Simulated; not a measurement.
## Electronic structure of C2HF3 in real space

```yaml
atoms:
  - { symbol: F, position_ang: [-0.8988, -0.7808, 1.3311] }
  - { symbol: C, position_ang: [-0.3600, 0.1779, 0.5635] }
  - { symbol: C, position_ang: [0.3493, -0.1256, -0.5369] }
  - { symbol: F, position_ang: [0.5872, -1.3519, -0.9705] }
  - { symbol: F, position_ang: [0.8935, 0.8000, -1.3146] }
  - { symbol: H, position_ang: [-0.5291, 1.2164, 0.8813] }
```

Level of theory: RKS PBE/def2-SVP.

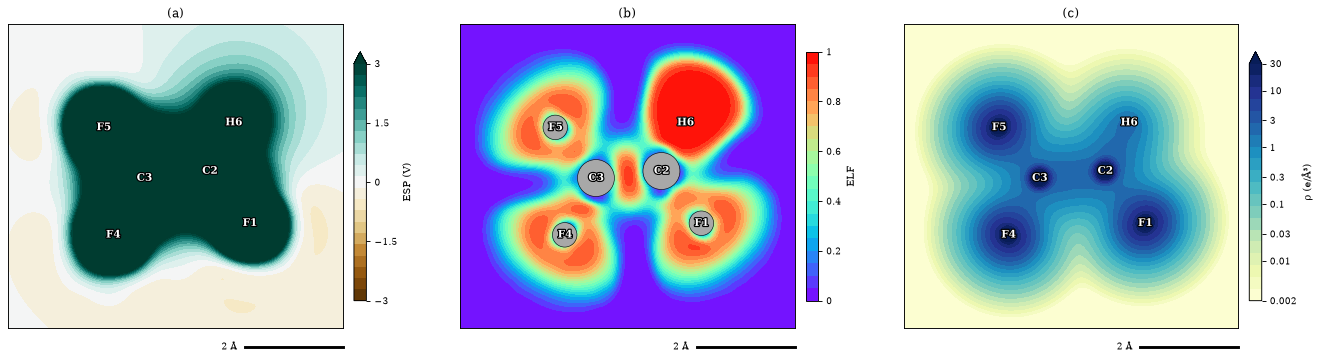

Figure 1. (a) electrostatic potential; (b) electron localisation function; (c) total electron density on the molecular plane. Grey discs cover the atomic cores in the ELF map.

Q: Read the bonding off the picture.

A: Atoms in the plane: F, C and H.
C–F (1.32 Å): the density is about 2.4 e/Å³ at the midpoint; the ELF peaks at about 0.90 between the atoms; a shared but strongly polarised pair.
C–C (1.34 Å): ρ at the midpoint is about 2.2 e/Å³; the ELF peaks at about 0.90 between the atoms; a multiple bond.
C–H (1.10 Å): the density is about 2 e/Å³ at the midpoint; the ELF climbs to about 1 towards the hydrogen, as it does in any bond to H; a covalent bond by its length.
The ELF also peaks beside F4, F1 and F5, away from the bonds: lone-pair regions.
In this plane, outside the dense part of the molecule, the potential is most negative (−0.5 V) near F1.

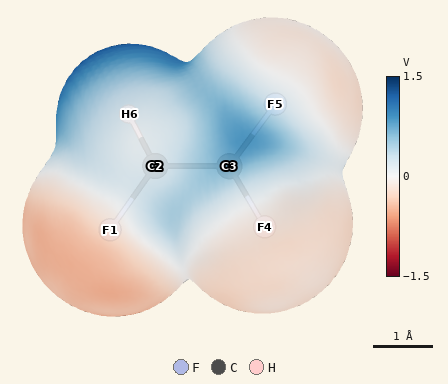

Figure 2. The electrostatic potential painted on the density surface at 0.002 e/bohr³, seen at a tilt; red is negative and blue positive.

Q: Which sites attract a positive test charge, and which a negative one?

A: A positive charge is drawn to the negative regions and a negative charge to the positive ones. The most negative region (about −0.5 V, or −12 kcal/mol for a unit charge) lies over F1, the most positive (about +1.4 V, or +32 kcal/mol for a unit charge) over H6.

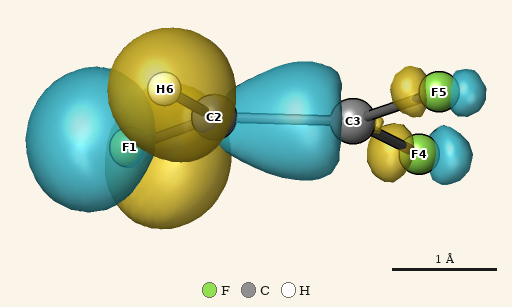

Figure 3. The HOMO−1 at ±0.2 Å⁻³ᐟ² (yellow and cyan are the two phases), seen from one side.

Q: What is the character of this orbital?

A: Its weight (Hirshfeld) is mainly on F1 (about 65 %), C2 (about 15 %), H6 (about 10 %) and C3 (about 5 %); it is symmetric in the molecular plane (an in-plane orbital: σ, lone-pair or in-plane π type). Its energy is −9.07 eV.

Time and hardware: the PBE/def2-SVP relaxation behind this (6 atoms in its input) took 6.4 s of wall time on one thread of Intel Xeon Platinum 8581C (Emerald Rapids), with a peak memory of 0.14 GiB. The command was `dft run input.yaml --threads 1 --pin off --max-ram 2048MiB --backend cpu --events-out ev --progress --plain --runs-dir out`. The host was shared, and the program was a development build.
